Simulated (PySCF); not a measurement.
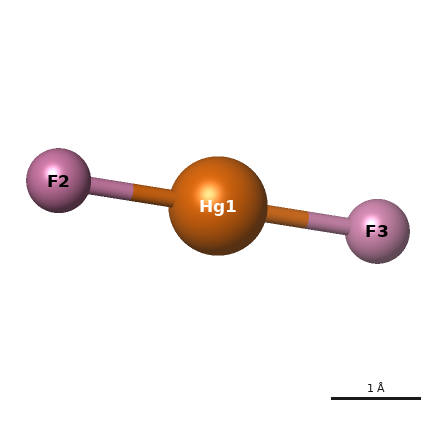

Computed geometry: B3LYP/def2-TZVP with core potentials optimisation.

Give these bond angles: F2–Hg1–F3.

```csv
angle,degrees
F2–Hg1–F3,180.0
```

Run time: the calculation behind this (3 atoms in its input) needed 16 s on 2 threads of Arm Neoverse V2. The host was shared, so the time is rough.
